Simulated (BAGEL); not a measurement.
**NaNH2 (SMILES [NH2][Na]): HF/3-21G (density fitting with qzvpp-jkfit)**

Aim: the vertical ionisation energy of NaNH2 at HF/3-21G (density fitting with qzvpp-jkfit), from 2 runs. 

The results are computed with BAGEL 1.2.2.

## (1) The structure to begin with

NaNH2: 4 atoms, total charge 0, spin state singlet. As SMILES, `[NH2][Na]`. The shape is that of a PBE0-D4/def2-TZVP optimisation.

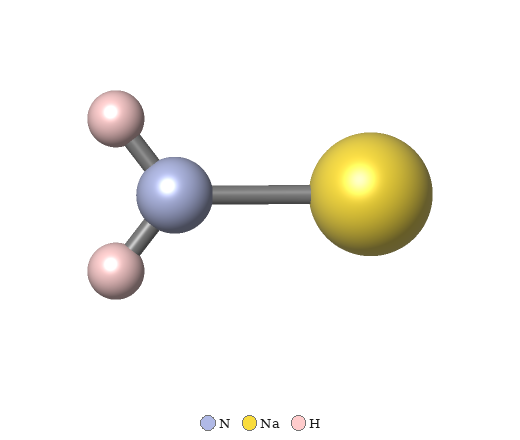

Viewed from a chosen angle; nitrogen light blue, sodium yellow, hydrogen pink.

## (2) The energy at HF/3-21G (density fitting with qzvpp-jkfit)

job.json

```json
{ "bagel": [

{
  "title": "molecule",
  "basis": "3-21g",
  "df_basis": "qzvpp-jkfit",
  "angstrom": true,
  "geometry": [
    { "atom": "N", "xyz": [      -0.188600,       0.052300,      -0.066200 ] },
    { "atom": "Na", "xyz": [       1.635800,      -0.199800,       0.892900 ] },
    { "atom": "H", "xyz": [      -1.024500,      -0.509200,       0.056500 ] },
    { "atom": "H", "xyz": [      -0.367200,       0.596400,      -0.903600 ] }
  ]
},

{ "title": "hf" },

{ "title": "print", "file": "orbitals.molden", "orbitals": true }

]}
```

Started as:

```
BAGEL_NUM_THREADS=1 BAGEL job.json > job.out
```

The log of the run:

```text
* using 1 threads per process

  ===============================================================
  ===============================================================

  *** Geometry ***

  { "atom" : "N", "xyz" : [     -0.356402,      0.098833,     -0.125100 ] },
  { "atom" : "Na", "xyz" : [      3.091214,     -0.377567,      1.687336 ] },
  { "atom" : "H", "xyz" : [     -1.936024,     -0.962249,      0.106770 ] },
  { "atom" : "H", "xyz" : [     -0.693907,      1.127033,     -1.707557 ] },

  Number of auxiliary basis functions:      225

  Since a DF basis is specified, we compute 2- and 3-index integrals:
    o Being stored without compression. Storage requirement is 0.001 GB

  Number of basis functions:       26
  Number of electrons      :       20

    * METHOD: MOLECULE                             0.04

  *** RHF ***

  === Nuclear Repulsion ===
    31.4044418498

      * DIIS with orbital gradients will be used.

  === RHF iteration (3-21g) ===
      0       -215.93645371          0.06077734           0.00
      1       -215.99847130          0.05104371           0.00
      2       -216.12132261          0.00300239           0.00
      3       -216.12217763          0.00056836           0.00
      4       -216.12228856          0.00019496           0.00
      5       -216.12230117          0.00004840           0.00
      6       -216.12230178          0.00000847           0.00
      7       -216.12230180          0.00000219           0.00
      8       -216.12230181          0.00000079           0.00
      9       -216.12230181          0.00000025           0.00
     10       -216.12230181          0.00000009           0.00
     11       -216.12230181          0.00000003           0.00
     12       -216.12230181          0.00000001           0.00
     13       -216.12230181          0.00000000           0.00
    * SCF iteration converged.

    * Permanent dipole moment:
           (   -2.024709,     0.347078,    -0.987064) a.u.

    * METHOD: HF                                   0.07

    * METHOD: PRINT                                0.00

  ===============================================================
```

Wall time 0.24 s (1 thread of Arm Neoverse V1, shared host).

## (3) The doublet cation at the same level

input.json

```json
{ "bagel": [

{
  "title": "molecule",
  "basis": "3-21g",
  "df_basis": "qzvpp-jkfit",
  "angstrom": "true",
  "geometry": [
    { "atom": "N", "xyz": [      -0.188600,       0.052300,      -0.066200 ] },
    { "atom": "Na", "xyz": [       1.635800,      -0.199800,       0.892900 ] },
    { "atom": "H", "xyz": [      -1.024500,      -0.509200,       0.056500 ] },
    { "atom": "H", "xyz": [      -0.367200,       0.596400,      -0.903600 ] }
  ]
},

{
  "title": "uhf",
  "charge": 1,
  "nopen": 1
},

{
  "title": "print",
  "file": "orbitals.molden",
  "orbitals": "true"
}

]}
```

Started as:

```
BAGEL_NUM_THREADS=1 BAGEL input.json > input.out
```

The log of the run:

```text
* using 1 threads per process

  ===============================================================
  ===============================================================

  *** Geometry ***

  { "atom" : "N", "xyz" : [     -0.356402,      0.098833,     -0.125100 ] },
  { "atom" : "Na", "xyz" : [      3.091214,     -0.377567,      1.687336 ] },
  { "atom" : "H", "xyz" : [     -1.936024,     -0.962249,      0.106770 ] },
  { "atom" : "H", "xyz" : [     -0.693907,      1.127033,     -1.707557 ] },

  Number of auxiliary basis functions:      225

  Since a DF basis is specified, we compute 2- and 3-index integrals:
    o Being stored without compression. Storage requirement is 0.001 GB

  Number of basis functions:       26
  Number of electrons      :       20

    * METHOD: MOLECULE                             0.04

  *** Open-shell HF ***

  === Nuclear Repulsion ===
    31.4044418498

      * DIIS with orbital gradients will be used.

  === UHF iteration (3-21g) ===
      0       -215.94291839          0.04428217           0.00
      1       -215.96930886          0.01325076           0.00
      2       -215.97211909          0.00575018           0.00
      3       -215.97261956          0.00090782           0.00
      4       -215.97277306          0.00027796           0.00
      5       -215.97281494          0.00015546           0.00
      6       -215.97282589          0.00004386           0.00
      7       -215.97282583          0.00001535           0.00
      8       -215.97282806          0.00000621           0.00
      9       -215.97282867          0.00000149           0.00
     10       -215.97282869          0.00000036           0.00
     11       -215.97282870          0.00000013           0.00
     12       -215.97282870          0.00000006           0.00
     13       -215.97282870          0.00000003           0.00
     14       -215.97282870          0.00000002           0.00
     15       -215.97282870          0.00000001           0.00
    * SCF iteration converged.

    * S^2 (UHF) is 0.7569

    * Permanent dipole moment:
           (   -0.609531,     0.185123,    -0.204355) a.u.

    * METHOD: UHF                                  0.11

    * METHOD: PRINT                                0.00

  ===============================================================
```

Run time: 0.28 s. Hardware: 1 thread of Arm Neoverse V1, shared host.

## (4) What came out

At HF/3-21G (density fitting with qzvpp-jkfit):

| quantity | value |
| --- | --- |
| singlet NaNH2: total energy | -216.12230 Eh |
| singlet NaNH2: dipole moment | 5.79 D |
| singlet NaNH2: HOMO energy | -6.49 eV |
| singlet NaNH2: LUMO energy | 0.08 eV |
| singlet NaNH2: HOMO–LUMO gap | 6.57 eV |
| doublet cation: total energy | -215.97283 Eh |
| doublet cation: ⟨S²⟩ | 0.757 |
| vertical ionisation energy (to the doublet cation) | 4.067 eV |

Removing an electron at fixed nuclei costs 4.07 eV (94 kcal/mol). −ε(HOMO) before ionisation, 6.49 eV, is 2.42 eV above this ionisation energy.
